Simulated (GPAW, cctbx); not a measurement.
# CsSnI₃: does the functional change the density? PBE, LDA and revPBE

CsSnI₃ in the cubic space group Pm3̄m; a = 6.233 Å. The same cell was run with PBE, LDA and revPBE in GPAW, and the bars show how far three structure factors of the conventional cell lie from those by PBE. The geometry is the one relaxed with PBE. Core electrons are frozen as in free atoms.

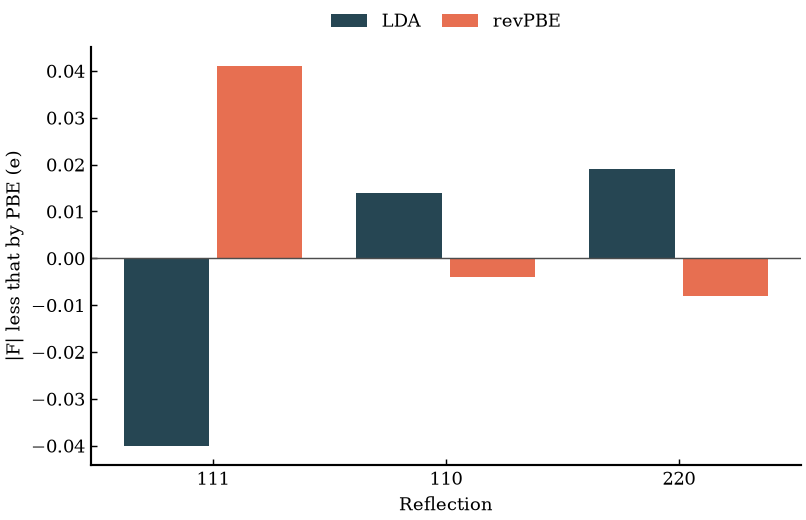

| functional | F(111) (e) | F(110) (e) | F(220) (e) |
| --- | --- | --- | --- |
| PBE | 143.855 | 46.845 | 202.869 |
| LDA | 143.815 | 46.859 | 202.888 |
| revPBE | 143.896 | 46.841 | 202.861 |

The largest difference is 0.041 e, by revPBE on 111. For comparison, bonding itself changes |F| of 111 by 0.296 e with PBE, so the choice of functional is a small correction to it. The run says nothing on whether this crystal structure is the stable one.

Values given without a source come from calculations.

What the underlying runs cost (CsSnI3), on shared hosts:

| program | run | level | atoms | k-mesh | cutoff | hardware | runs | wall time |
| --- | --- | --- | --- | --- | --- | --- | --- | --- |
| GPAW | SCF and density | PBE | 5 | 3×3×3 | 450 eV | 4 MPI ranks of Arm Neoverse V1 | 1 | 8.2 s |
| cctbx | structure factors | – | – | – | – | 1 thread of Arm Neoverse V1 | 3 | 0.32 to 0.35 s each |
| GPAW | SCF and density | LDA | 5 | 3×3×3 | 450 eV | 4 MPI ranks of Arm Neoverse V1 | 1 | 7.6 s |
| GPAW | SCF and density | revPBE | 5 | 3×3×3 | 450 eV | 4 MPI ranks of Arm Neoverse V1 | 1 | 8.6 s |

Each time is that of one step. Some steps read the files of earlier runs, which need not all be listed here.
